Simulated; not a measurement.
# Run report: Mg31S32 (charge −2), single-point calculation (part 1 of 2)

Mg31S32 (defect cell, 63 atoms in the cell, total charge −2), computed with DFT, HSE06, PAW, plane waves (unnamed code).

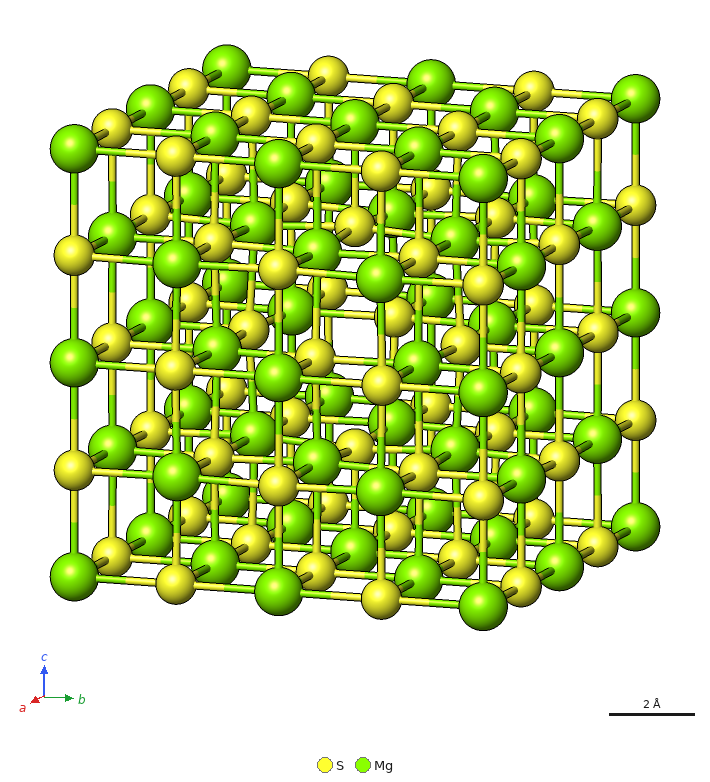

The structure (ball-and-stick view of the cell of the calculation, seen slightly off an axis).

Input
```yaml
crystal:
  lattice:
    - [10.363961, 0.000000, 0.000000]
    - [0.000000, 10.363961, 0.000000]
    - [0.000000, 0.000000, 10.363961]
  atoms:
    - { symbol: S, position: [0.249031, 0.000237, 0.000207] }
    - { symbol: S, position: [0.247198, 0.000272, 0.500230] }
    - { symbol: S, position: [0.247207, 0.500222, 0.000263] }
    - { symbol: S, position: [0.240135, 0.500270, 0.500258] }
    - { symbol: S, position: [0.751574, 0.000147, 0.000112] }
    - { symbol: S, position: [0.753281, 0.000130, 0.500079] }
    - { symbol: S, position: [0.753279, 0.500177, 0.000127] }
    - { symbol: S, position: [0.760372, 0.500157, 0.500118] }
    - { symbol: S, position: [0.000353, 0.249007, 0.000344] }
    - { symbol: S, position: [0.000316, 0.247079, 0.500334] }
    - { symbol: S, position: [0.000173, 0.751477, 0.000131] }
    - { symbol: S, position: [0.000243, 0.753209, 0.500160] }
    - { symbol: S, position: [0.500347, 0.247109, 0.000337] }
    - { symbol: S, position: [0.500352, 0.240075, 0.500379] }
    - { symbol: S, position: [0.500229, 0.753215, 0.000154] }
    - { symbol: S, position: [0.500081, 0.760305, 0.500087] }
    - { symbol: S, position: [0.000379, 0.000379, 0.248948] }
    - { symbol: S, position: [0.000235, 0.000097, 0.751410] }
    - { symbol: S, position: [0.000282, 0.500295, 0.247185] }
    - { symbol: S, position: [0.000211, 0.500181, 0.753317] }
    - { symbol: S, position: [0.500332, 0.000297, 0.247109] }
    - { symbol: S, position: [0.500229, 0.000170, 0.753210] }
    - { symbol: S, position: [0.500367, 0.500351, 0.240089] }
    - { symbol: S, position: [0.500179, 0.500126, 0.760296] }
    - { symbol: S, position: [0.249477, 0.249443, 0.249396] }
    - { symbol: S, position: [0.249296, 0.249237, 0.751232] }
    - { symbol: S, position: [0.249314, 0.751276, 0.249229] }
    - { symbol: S, position: [0.249266, 0.751117, 0.751173] }
    - { symbol: S, position: [0.751306, 0.249273, 0.249340] }
    - { symbol: S, position: [0.751227, 0.249175, 0.751208] }
    - { symbol: S, position: [0.751278, 0.751147, 0.249163] }
    - { symbol: S, position: [0.750996, 0.751020, 0.750931] }
    - { symbol: Mg, position: [0.000303, 0.000260, 0.000187] }
    - { symbol: Mg, position: [0.000221, 0.000146, 0.500178] }
    - { symbol: Mg, position: [0.000233, 0.500277, 0.000271] }
    - { symbol: Mg, position: [0.000246, 0.500073, 0.500323] }
    - { symbol: Mg, position: [0.500312, 0.000161, 0.000165] }
    - { symbol: Mg, position: [0.500173, 0.000187, 0.500129] }
    - { symbol: Mg, position: [0.500197, 0.500156, 0.000194] }
    - { symbol: Mg, position: [0.251517, 0.251396, 0.000340] }
    - { symbol: Mg, position: [0.255129, 0.255023, 0.500354] }
    - { symbol: Mg, position: [0.251370, 0.749011, 0.000244] }
    - { symbol: Mg, position: [0.254830, 0.745531, 0.500177] }
    - { symbol: Mg, position: [0.749157, 0.251402, 0.000324] }
    - { symbol: Mg, position: [0.745568, 0.254904, 0.500295] }
    - { symbol: Mg, position: [0.749031, 0.748998, 0.000029] }
    - { symbol: Mg, position: [0.745271, 0.745368, 0.500024] }
    - { symbol: Mg, position: [0.251519, 0.000381, 0.251349] }
    - { symbol: Mg, position: [0.251407, 0.000193, 0.749083] }
    - { symbol: Mg, position: [0.255166, 0.500403, 0.255080] }
    - { symbol: Mg, position: [0.254987, 0.500209, 0.745458] }
    - { symbol: Mg, position: [0.749188, 0.000254, 0.251273] }
    - { symbol: Mg, position: [0.749104, 0.000127, 0.748953] }
    - { symbol: Mg, position: [0.745614, 0.500214, 0.254885] }
    - { symbol: Mg, position: [0.745349, 0.500076, 0.745281] }
    - { symbol: Mg, position: [0.000420, 0.251517, 0.251540] }
    - { symbol: Mg, position: [0.000271, 0.251346, 0.749235] }
    - { symbol: Mg, position: [0.000304, 0.749155, 0.251356] }
    - { symbol: Mg, position: [0.000106, 0.748977, 0.748982] }
    - { symbol: Mg, position: [0.500425, 0.255215, 0.255260] }
    - { symbol: Mg, position: [0.500258, 0.254921, 0.745657] }
    - { symbol: Mg, position: [0.500311, 0.745604, 0.254920] }
    - { symbol: Mg, position: [0.500081, 0.745375, 0.745323] }
  symmetry: { detect: false }
kpoints:
  mp_grid: { grid: [1, 1, 1], shift: [0.25, 0.25, 0.25] }
hamiltonian:
  xc: hse06
total_charge: -2
scf:
  occupations: { method: fermi_dirac, width: 0.01 }
output:
  forces: true
  eigenvalues: true
  populations: true
  charged_corrections: { epsilon: 10 }
  eigenstates: { kpoints: [[0.25, 0.25, 0.25]], e_range: [-6.0, 6.0], localisation: true }
```

Hardware: 8 threads of Intel Xeon, 18 GiB of memory available, shared host.

Command:
```bash
dft run in.yaml --threads 8 --pin off --max-ram 17100MiB --runs-dir r --events-out ev --progress --plain
```

What the program printed
```
Pseudopotentials: kind: paw
Functional definition: HSE06
  parameter a = 0.25
  parameter omega = 0.11/bohr
  exchange = pbe_x - a*pbe_x_sr(omega) + a*exact_x_sr(omega)
  correlation = pbe_c
Crystal: 63 atoms, lattice volume = 1113.211 Å³
Basis set: ecut = 420 eV, 21823 PW (Γ), exchange–correlation on 144×144×144 points (8 copies of the dense FFT grid, shifted against one another)
Bands: 315, of which v1, the nominal top of the filled ones, is band 252 counted from 1 (251 counted from 0)
Symmetry: 1 space group operations
k-points: 1
Non-local potential: S, projectors of the file, l = 0: 2, l = 1: 2, l = 2: 2
Non-local potential: Mg, projectors of the file, l = 0: 3, l = 1: 2, l = 2: 1
PAW form: soft (Blöchl's): semilocal exchange-correlation on the pseudo side does not see the compensation charge
PAW frozen core: S, regenerated for the run's functional, and the local potential with it (the file was generated under x = pbe(κ = 0.804, μ = 0.2195149727645171), c = pbe(β = 0.06672455060314922))
PAW frozen core: Mg, regenerated for the run's functional, and the local potential with it (the file was generated under x = pbe(κ = 0.804, μ = 0.2195149727645171), c = pbe(β = 0.06672455060314922))
PAW one-centre angular grid: S, 110 points (default); XC on 64 Gauss nodes
PAW one-centre angular grid: Mg, 110 points (default); XC on 96 Gauss nodes
Initial density: superposition of atomic densities (neutral atoms scaled as one to the charged cell's electrons: chi_scale 0, normalization atom), corrected by the library's trained network
Initial wavefunctions: pseudopotential atomic-orbital guess
Functional: x = pbe(κ = 0.804, μ = 0.2195149727645171), c = pbe(β = 0.06672455060314922), warm-up for x = pbe(κ = 0.804, μ = 0.2195149727645171) + 0.25 (exact − pbe) at short range (hse, ω = 0.20786987370883472 Å⁻¹), c = pbe(β = 0.06672455060314922); HSE06 as pw.x's `hse` composes it (authors' and Libxc's form: `xc: wpbeh`)
SCF iter   1: F=—  HF=-88578.189525 eV  |F-HF|=—  |Δ(HF+E_count)|=         —  Δρ=8.40e-3  dr2=5.51e-1  ethr=1.77e-3  ⟨swp⟩=20.0  Hψ=1646  notcnv=3
preconditioner: auto → none  [insulator: Δε(μ)=3.443 eV  Ē_g=10.290 eV  σ=0.010 eV  W_gap=1.00  n_scr=250 (ndim 8)  ℏωp=17.8 eV  f_vac=0.004  D(μ)=0.00/eV (n_scr^D=0)]
SCF iter   2: F=—  HF=-88577.940938 eV  |F-HF|=—  |Δ(HF+E_count)|=   2.49e-1  Δρ=2.89e-3  dr2=1.15e-1  ethr=1.09e-4  ⟨swp⟩=17.0  Hψ=979  notcnv=0  defer=1
SCF iter   3: F=—  HF=-88577.930441 eV  |F-HF|=—  |Δ(HF+E_count)|=   1.05e-2  Δρ=1.35e-3  dr2=9.91e-2  ethr=2.29e-5  ⟨swp⟩=9.0  Hψ=932  notcnv=0  defer=1
iter 4 solved again at ethr=5.81e-7 eV; its pass at ethr=1.97e-5 eV (dr2=2.93e-3 eV) is discarded
SCF iter   4: F=—  HF=-88577.909684 eV  |F-HF|=—  |Δ(HF+E_count)|=   2.08e-2  Δρ=3.32e-4  dr2=3.63e-3  ethr=5.81e-7  ⟨swp⟩=5.0  Hψ=1675  notcnv=0  defer=21
eigensolver tolerance schedule calibrated: the retry pair's looser diagonalisation under-reported the residual by θ = 0.19 (0.13/decade); ethr = c·dr2/N_el runs at the constant in force after the calibration composes with the one it found (an armed cap, an earlier calibration), c = 6.2e-2
SCF iter   5: F=—  HF=-88577.909531 eV  |F-HF|=—  |Δ(HF+E_count)|=   1.53e-4  Δρ=1.60e-4  dr2=1.17e-3  ethr=4.48e-7  ⟨swp⟩=5.0  Hψ=845  notcnv=0  defer=3
SCF iter   6: F=-88577.909341 eV  HF=-88577.909319 eV  |F-HF|=2.20e-5  |Δ(HF+E_count)|=   2.11e-4  Δρ=4.11e-5  dr2=1.35e-5  ethr=1.45e-7  ⟨swp⟩=5.0  Hψ=686  notcnv=0  defer=2
SCF 1 stopped early in 6 iterations: F = -88577.909341 eV  dr2 = 1.35e-5
  greatest PAW one-centre occupation: 1.000 electrons in one spin orbital (limit 2), on the Mg atom at site 37 (counted from 0), in its partial waves of l = 0
Initial density: handed on by an earlier stage of this run
Initial wavefunctions: those handed on with the density
Functional: x = pbe(κ = 0.804, μ = 0.2195149727645171) + 0.25 (exact − pbe) at short range (hse, ω = 0.20786987370883472 Å⁻¹), c = pbe(β = 0.06672455060314922); HSE06 as pw.x's `hse` composes it (authors' and Libxc's form: `xc: wpbeh`)
Exchange kernel: α = 0.2500, screened, ω = 0.2079 Å⁻¹, Wigner–Seitz truncation, v(0) = 922.6517 eV·Å³, q-mesh 1×1×1, nearest image of the exchange supercell L = 10.36 Å, pair-density grid 45×45×45, without the augmentation charges, whose exchange is taken in its separable form (sized by the pseudopotential files, 72×72×72 at the most), smooth part of the exchange summed in real space on grids 42×4
Frozen-core exchange: fock
SCF iter   1: F=—  HF=-88610.535260 eV  |F-HF|=—  |Δ(HF+E_count)|=         —  Δρ=3.96e-3  dr2=8.65e-2  ethr=2.68e-8  ⟨swp⟩=14.0  Hψ=2018  notcnv=0
preconditioner: auto → none  [insulator: Δε(μ)=4.394 eV  Ē_g=11.798 eV  σ=0.010 eV  W_gap=1.00  n_scr=250 (ndim 8)  ℏωp=17.8 eV  f_vac=0.004  D(μ)=0.00/eV (n_scr^D=0)]
SCF iter   2: F=—  HF=-88610.484491 eV  |F-HF|=—  |Δ(HF+E_count)|=   5.08e-2  Δρ=1.42e-3  dr2=2.45e-2  ethr=2.68e-8  ⟨swp⟩=5.0  Hψ=1192  notcnv=0
SCF iter   3: F=—  HF=-88610.481220 eV  |F-HF|=—  |Δ(HF+E_count)|=   3.27e-3  Δρ=5.21e-4  dr2=2.71e-2  ethr=2.68e-8  ⟨swp⟩=5.0  Hψ=1249  notcnv=0
SCF iter   4: F=—  HF=-88610.476249 eV  |F-HF|=—  |Δ(HF+E_count)|=   4.97e-3  Δρ=1.16e-4  dr2=7.12e-3  ethr=2.68e-8  ⟨swp⟩=5.0  Hψ=1140  notcnv=0
SCF iter   5: F=—  HF=-88610.557135 eV  |F-HF|=—  |Δ(HF+E_count)|=   8.09e-2  Δρ=4.12e-4  dr2=1.55e-3  ethr=1.98e-8  ⟨swp⟩=5.0  Hψ=1282  notcnv=0
SCF iter   6: F=—  HF=-88610.556572 eV  |F-HF|=—  |Δ(HF+E_count)|=   5.64e-4  Δρ=5.54e-5  dr2=1.08e-4  ethr=1.98e-8  ⟨swp⟩=4.0  Hψ=852  notcnv=0
SCF iter   7: F=—  HF=-88610.557508 eV  |F-HF|=—  |Δ(HF+E_count)|=   9.37e-4  Δρ=5.48e-5  dr2=3.97e-5  ethr=2.14e-9  ⟨swp⟩=5.0  Hψ=1147  notcnv=0
SCF iter   8: F=-88610.557555 eV  HF=-88610.557499 eV  |F-HF|=5.61e-5  |Δ(HF+E_count)|=   9.03e-6  Δρ=1.37e-5  dr2=2.03e-6  ethr=2.14e-9  ⟨swp⟩=3.0  Hψ=767  notcnv=0
SCF 2 stopped early in 8 iterations: F = -88610.557555 eV  dr2 = 2.03e-6
  Residual-converged pass: ⟨swp⟩=3.0  Hψ=714  notcnv=0  max |occ|·‖R‖ = 6.4e-6 eV (tolerance 6.7e-6 eV)  dr2=2.03e-6  dr2_onsite=9.33e-8  max |Δocc| = 0.0e0
hybrid outer 1: dexx = +8.313e-2 eV, tail = 8.06e-4 eV
SCF iter   1: F=—  HF=-88610.555626 eV  |F-HF|=—  |Δ(HF+E_count)|=         —  Δρ=3.42e-5  dr2=8.55e-6  ethr=7.99e-7  ⟨swp⟩=8.0  Hψ=671  notcnv=0
preconditioner: auto → none  [insulator: Δε(μ)=4.415 eV  Ē_g=11.809 eV  σ=0.010 eV  W_gap=1.00  n_scr=250 (ndim 8)  ℏωp=17.8 eV  f_vac=0.004  D(μ)=0.00/eV (n_scr^D=0)]
SCF iter   2: F=—  HF=-88610.555624 eV  |F-HF|=—  |Δ(HF+E_count)|=   2.54e-6  Δρ=9.34e-6  dr2=1.30e-6  ethr=9.98e-10  ⟨swp⟩=4.0  Hψ=985  notcnv=0
SCF iter   3: F=—  HF=-88610.555623 eV  |F-HF|=—  |Δ(HF+E_count)|=   1.04e-7  Δρ=4.10e-6  dr2=3.70e-7  ethr=1.04e-10  ⟨swp⟩=4.0  Hψ=725  notcnv=0
SCF iter   4: F=—  HF=-88610.555626 eV  |F-HF|=—  |Δ(HF+E_count)|=   2.60e-6  Δρ=3.18e-6  dr2=6.62e-8  ethr=1.08e-11  ⟨swp⟩=6.0  Hψ=1100  notcnv=0  defer=1
SCF iter   5: F=-88610.555626 eV  HF=-88610.555626 eV  |F-HF|=1.48e-9  |Δ(HF+E_count)|=   4.55e-8  Δρ=6.37e-7  dr2=5.67e-9  ethr=1.34e-11 (applied; sched 7.45e-12)  ⟨swp⟩=3.0  Hψ=815  notcnv=0
SCF 3 converged in 5 iterations: F = -88610.555626 eV  dr2 = 5.67e-9
  Residual-converged pass: ⟨swp⟩=2.0  Hψ=416  notcnv=0  max |occ|·‖R‖ = 2.1e-6 eV (tolerance 2.5e-6 eV)  dr2=5.69e-9  dr2_onsite=8.22e-10  max |Δocc| = 0.0e0
```

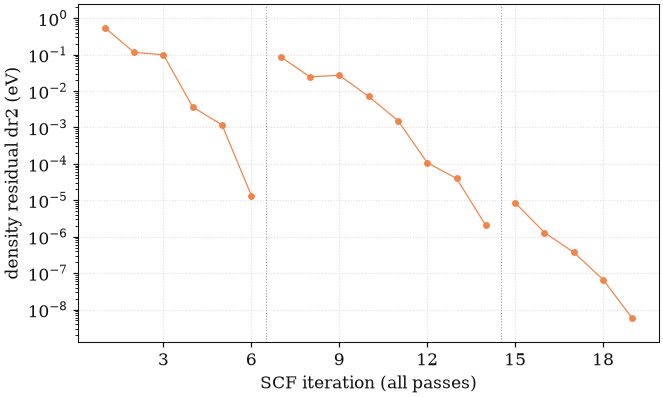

Convergence of the self-consistent field: density residual dr2 against the SCF iteration. The run starts with a semilocal functional; after that each stretch between dotted lines is one SCF of the hybrid functional between two exact rebuilds of the exchange operator by the outer loop. Early passes are stopped at a loose threshold. The passes take 6, 8 and 5 iterations.
